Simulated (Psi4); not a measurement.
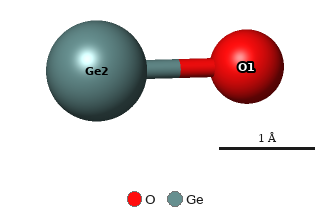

Figure 1. The starting structure (ball-and-stick view, seen at a tilt; atoms are numbered from 1 in the order of the input). Sticks mark near contacts. Bond lengths as drawn: Ge–O 1.65 Å.

## GeO: geometry relaxation (part 1 of 2)

System: GeO, SMILES [O]=[Ge].
Method: TPSS/6-311G**, RKS, dispersion D3(BJ) (Psi4 1.11).

The atoms were displaced at random from an optimised geometry.

**Output**
```
Psi4 1.11 release

gradient() will perform analytic gradient computation.

   => Loading Basis Set <=

    Name: 6-311G**
    Role: ORBITAL
    Keyword: BASIS

   => TPSS-D3(BJ): Empirical Dispersion <=

        s6 =       1.000000
        s8 =       1.943500
        a1 =       0.453500
        a2 =       4.475200

         ---------------------------------------------------------
                                   SCF
                              RKS Reference
                        1 Threads,   1525 MiB Core
         ---------------------------------------------------------

  ==> Geometry <==

    Molecular point group: c1
    Full point group: C_inf_v

    Geometry (in Angstrom), charge = 0, multiplicity = 1:

       Center              X                  Y                   Z               Mass
    ------------   -----------------  -----------------  -----------------  -----------------
         O           -0.000000000000    -0.000000000000    -1.354954903627    15.994914619570
         GE           0.000000000000     0.000000000000     0.293182395807    73.921177761000

  Running in c1 symmetry.

  Rotational constants: A = ************  B =      0.47195  C =      0.47195 [cm^-1]
  Rotational constants: A = ************  B =  14148.71648  C =  14148.71648 [MHz]
  Nuclear repulsion =   82.195437223605467

  Charge       = 0
  Multiplicity = 1
  Electrons    = 40
  Nalpha       = 20
  Nbeta        = 20

  ==> Algorithm <==

  SCF Algorithm Type is DF.
  DIIS enabled.
  MOM disabled.
  Fractional occupation disabled.
  Guess Type is SAD.
  Energy threshold   = 1.00e-08
  Density threshold  = 1.00e-08
  Integral threshold = 1.00e-12

  ==> Primary Basis <==

  Basis Set: 6-311G**
    Blend: 6-311G**
    Number of shells: 26
    Number of basis functions: 62
    Number of Cartesian functions: 66
    Spherical Harmonics?: true
    Max angular momentum: 2

  ==> DFT Potential <==

   => LibXC <=

    Version 7.1.2

   => Composite Functional: TPSS-D3BJ2B <=

    TPSS Meta-GGA XC Functional

    Deriv               =              1
    GGA                 =           TRUE
    Meta                =           TRUE

    Exchange Hybrid     =          FALSE
    MP2 Hybrid          =          FALSE

   => Exchange Functionals <=

    1.0000   XC_MGGA_X_TPSS

   => Correlation Functionals <=

    1.0000   XC_MGGA_C_TPSS

   => LibXC Density Thresholds  <==

    XC_MGGA_C_TPSS:  1.00E-15
    XC_MGGA_X_TPSS:  1.00E-15

   => Molecular Quadrature <=

    Radial Scheme          =       TREUTLER
    Pruning Scheme         =           NONE
    Nuclear Scheme         =       TREUTLER

    Blocking Scheme        =         OCTREE
    BS radius alpha        =              1
    Pruning alpha          =              1
    Radial Points          =             75
    Spherical Points       =            302
    Total Points           =          43244
    Total Blocks           =            410
    Max Points             =            256
    Max Functions          =             62
    Weights Tolerance      =       1.00E-15

   => Loading Basis Set <=

    Name: DEF2-UNIVERSAL-JKFIT
    Role: JKFIT
    Keyword: DF_BASIS_SCF

  ==> Integral Setup <==

  DFHelper Memory: AOs need 0.012 GiB; user supplied 0.968 GiB.
  SCF_SUBTYPE=INCORE selected. In-core MEM_DF algorithm will be used.
  Using in-core AOs.

  ==> MemDFJK: Density-Fitted J/K Matrices <==

    J tasked:                   Yes
    K tasked:                    No
    wK tasked:                   No
    Memory [MiB]:               991
    Algorithm:                 Core
    Schwarz Cutoff:           1E-12
    Mask sparsity (%):       1.3528
    Fitting Condition:        1E-10

   => Auxiliary Basis Set <=

  Basis Set: DEF2-UNIVERSAL-JKFIT
    Blend: DEF2-UNIVERSAL-JKFIT
    Number of shells: 85
    Number of basis functions: 343
    Number of Cartesian functions: 464
    Spherical Harmonics?: true
    Max angular momentum: 5

  Cached 100.0% of DFT collocation blocks in 0.149 [GiB].

  Minimum eigenvalue in the overlap matrix is 1.2746680097E-02.
  Reciprocal condition number of the overlap matrix is 3.3488175985E-03.
    Using symmetric orthogonalization.

  ==> Pre-Iterations <==

  SCF Guess: Superposition of Atomic Densities via on-the-fly atomic UHF (no occupation information).

   -------------------------
    Irrep   Nso     Nmo
   -------------------------
     A         62      62
   -------------------------
    Total      62      62
   -------------------------

  ==> Iterations <==

                           Total Energy        Delta E     RMS |[F,P]|

   @DF-RKS iter SAD: -2148.78810018112381   -2.14879e+03   0.00000e+00
   @DF-RKS iter   1: -2150.66704583136652   -1.87895e+00   5.36122e-02 DIIS/ADIIS
   @DF-RKS iter   2: -2143.00232896905254    7.66472e+00   1.33882e-01 ADIIS
   @DF-RKS iter   3: -2151.71715461441181   -8.71483e+00   3.33196e-02 DIIS/ADIIS
   @DF-RKS iter   4: -2151.30936404981094    4.07791e-01   2.25656e-02 DIIS/ADIIS
   @DF-RKS iter   5: -2152.15632215757796   -8.46958e-01   4.65955e-03 DIIS/ADIIS
   @DF-RKS iter   6: -2152.19167954666682   -3.53574e-02   9.45025e-04 DIIS/ADIIS
   @DF-RKS iter   7: -2152.19264740766994   -9.67861e-04   3.86340e-04 DIIS/ADIIS
   @DF-RKS iter   8: -2152.19291856785048   -2.71160e-04   9.79887e-05 DIIS
   @DF-RKS iter   9: -2152.19293545085156   -1.68830e-05   8.66548e-06 DIIS
   @DF-RKS iter  10: -2152.19293556930961   -1.18458e-07   9.35515e-07 DIIS
   @DF-RKS iter  11: -2152.19293557099400   -1.68438e-09   6.43535e-08 DIIS
   @DF-RKS iter  12: -2152.19293557099809   -4.09273e-12   7.46382e-09 DIIS
  Energy and wave function converged.

  ==> Post-Iterations <==

   Electrons on quadrature grid:
      Ntotal   =   40.0000023969 ; deviation = 2.397e-06

    Orbital Energies [Eh]
    ---------------------

    Doubly Occupied:

       1A   -397.721392     2A    -49.311199     3A    -43.850695
       4A    -43.850695     5A    -43.846619     6A    -18.869773
       7A     -6.051912     8A     -4.243045     9A     -4.243045
      10A     -4.233475    11A     -1.119073    12A     -1.115367
      13A     -1.115367    14A     -1.108776    15A     -1.108776
      16A     -0.847895    17A     -0.419565    18A     -0.275888
      19A     -0.275888    20A     -0.264947

    Virtual:

      21A     -0.101321    22A     -0.101321    23A      0.015882
      24A      0.133274    25A      0.133274    26A      0.152441
      27A      0.242264    28A      0.321979    29A      0.321979
      30A      0.398482    31A      0.398482    32A      0.564941
      33A      0.769554    34A      0.824655    35A      0.824655
      36A      0.854422    37A      0.854422    38A      0.899094
      39A      1.356057    40A      2.126883    41A      2.207731
      42A      2.207735    43A      2.243454    44A      2.243454
      45A      2.800473    46A      2.800484    47A      2.863904
      48A      2.863904    49A      3.351195    50A      4.322543
      51A      4.322543    52A      4.375056    53A      4.770964
      54A      4.770964    55A      4.979986    56A      5.438354
      57A     43.654328    58A     49.809698    59A    223.773798
      60A    223.773798    61A    223.886148    62A    843.478777

    Final Occupation by Irrep:
              A
    DOCC [    20 ]
    NA   [    20 ]
    NB   [    20 ]

  @DF-RKS Final Energy: -2152.19293557099809

   => Energetics <=

    Nuclear Repulsion Energy =             82.1954372236054667
    One-Electron Energy =               -3161.6776603008679558
    Two-Electron Energy =                1014.8363757608407241
    DFT Exchange-Correlation Energy =     -87.5462538110873112
    Empirical Dispersion Energy =          -0.0008344434892660
    VV10 Nonlocal Energy =                  0.0000000000000000
    Total Energy =                      -2152.1929355709980882

Computation Completed

Properties will be evaluated at   0.000000,   0.000000,   0.000000 [a0]

Properties computed using the SCF density matrix

 Multipole Moments:

 ------------------------------------------------------------------------------------
     Multipole            Electronic (a.u.)      Nuclear  (a.u.)        Total (a.u.)
 ------------------------------------------------------------------------------------

 L = 1.  Multiply by 2.5417464519 to convert [e a0] to [Debye]
 Dipole X            :         -0.0000000           -0.0000000           -0.0000000
 Dipole Y            :         -0.0000000           -0.0000000           -0.0000000
 Dipole Z            :          3.9333020           -2.7548476            1.1784544
 Magnitude           :                                                    1.1784544

 ------------------------------------------------------------------------------------

	total time  =          3 seconds =       0.05 minutes

         ------------------------------------------------------------
                                   SCF GRAD
         ------------------------------------------------------------

  ==> Geometry <==

    Molecular point group: c1
    Full point group: C_inf_v

    Geometry (in Angstrom), charge = 0, multiplicity = 1:

       Center              X                  Y                   Z               Mass
    ------------   -----------------  -----------------  -----------------  -----------------
         O           -0.000000000000    -0.000000000000    -1.354954903627    15.994914619570
         GE           0.000000000000     0.000000000000     0.293182395807    73.921177761000

  Nuclear repulsion =   82.195437223605467

  ==> Basis Set <==

  Basis Set: 6-311G**
    Blend: 6-311G**
    Number of shells: 26
    Number of basis functions: 62
    Number of Cartesian functions: 66
    Spherical Harmonics?: true
    Max angular momentum: 2

  ==> DFJKGrad: Density-Fitted SCF Gradients <==

    Gradient:                    1
    J tasked:                  Yes
    K tasked:                   No
    wK tasked:                  No
    Integrals threads:           1
    Memory [MiB]:             1144
    Schwarz Cutoff:          1E-12
    Fitting Condition:       1E-10

   => Auxiliary Basis Set <=

  Basis Set: DEF2-UNIVERSAL-JKFIT
    Blend: DEF2-UNIVERSAL-JKFIT
    Number of shells: 85
    Number of basis functions: 343
    Number of Cartesian functions: 464
    Spherical Harmonics?: true
    Max angular momentum: 5

  ==> DFT Potential <==

   => LibXC <=

    Version 7.1.2

   => Composite Functional: TPSS-D3BJ2B <=

    TPSS Meta-GGA XC Functional

    Deriv               =              1
    GGA                 =           TRUE
    Meta                =           TRUE

    Exchange Hybrid     =          FALSE
    MP2 Hybrid          =          FALSE

   => Exchange Functionals <=

    1.0000   XC_MGGA_X_TPSS

   => Correlation Functionals <=

    1.0000   XC_MGGA_C_TPSS

   => LibXC Density Thresholds  <==

    XC_MGGA_C_TPSS:  1.00E-15
    XC_MGGA_X_TPSS:  1.00E-15

   => Molecular Quadrature <=

    Radial Scheme          =       TREUTLER
    Pruning Scheme         =           NONE
    Nuclear Scheme         =       TREUTLER

    Blocking Scheme        =         OCTREE
    BS radius alpha        =              1
    Pruning alpha          =              1
    Radial Points          =             75
    Spherical Points       =            302
    Total Points           =          43244
    Total Blocks           =            410
    Max Points             =            256
    Max Functions          =             62
    Weights Tolerance      =       1.00E-15

  -Total Gradient:
     Atom            X                  Y                   Z
    ------   -----------------  -----------------  -----------------
       1        0.000000000003     0.000000000000    -0.002421076686
       2       -0.000000000002    -0.000000000001     0.002463973989

	total time  =          1 seconds =       0.02 minutes

    			-----------------------------------------

    			 OPTKING 3.0: for geometry optimizations

    			        with contributions from

    			-----------------------------------------

	                            ===> Fragment 1 <==

	 Z (Atomic Numbers)          Masses                          Geom
	       8.000000            15.994915         -0.00000000 -0.00000000 -2.56049368
	      32.000000            73.921178          0.00000000  0.00000000  0.55403443

	 - Coordinate -           - BOHR/RAD -       - ANG/DEG -
	 R(1,2)           =         3.114528           1.648137

	        --- Internal Coordinate Step in ANG or DEG, aJ/ANG or AJ/DEG ---
	-------------------------------------------------------------------------------
	           Coordinate      Previous         Force          Change          New
	           ----------      --------        ------          ------        ------
	               R(1,2)       1.64814       -0.02012       -0.00301       1.64513
	-------------------------------------------------------------------------------

	                                 ==> Convergence Check <==

	Measures of convergence in internal coordinates in au.

	Criteria marked as inactive (o), active & met (*), and active & unmet ( ).

	----------------------------------------------------------------------------------------------~
	   Step    Total Energy     Delta E     Max Force     RMS Force      Max Disp      RMS Disp   ~
	----------------------------------------------------------------------------------------------~
	  Convergence Criteria     1.00e-06 *    3.00e-04 *             o    1.20e-03 *             o~
	----------------------------------------------------------------------------------------------~
	     1   -2152.19293557   -2.15e+03      2.44e-03      2.44e-03 o    5.69e-03      5.69e-03 o  ~
	----------------------------------------------------------------------------------------------

Next Geometry in Ang
	Fragment 1 (Ang)

	    O  -0.0000000000  -0.0000000000  -1.3534496545
	   Ge   0.0000000000   0.0000000000   0.2916771467

    Structure for next step:
    Molecular point group: c1
    Full point group: C_inf_v

    Geometry (in Angstrom), charge = 0, multiplicity = 1:

    O           -0.000000000000    -0.000000000000    -1.352479934208
    GE           0.000000000000     0.000000000000     0.292646866941

gradient() will perform analytic gradient computation.

   => Loading Basis Set <=

    Name: 6-311G**
    Role: ORBITAL
    Keyword: BASIS

   => TPSS-D3(BJ): Empirical Dispersion <=

        s6 =       1.000000
        s8 =       1.943500
        a1 =       0.453500
        a2 =       4.475200

         ---------------------------------------------------------
                                   SCF
                              RKS Reference
                        1 Threads,   1525 MiB Core
         ---------------------------------------------------------

  ==> Geometry <==

    Molecular point group: c1
    Full point group: C_inf_v

    Geometry (in Angstrom), charge = 0, multiplicity = 1:
```

Cost: the Psi4 run behind this (2 atoms in its input) took 7.5 s on one thread of Intel Xeon 6975P-C (Granite Rapids). Command: `psi4 geo.in geo.out -n 1`. The host was shared, so the time is rough.
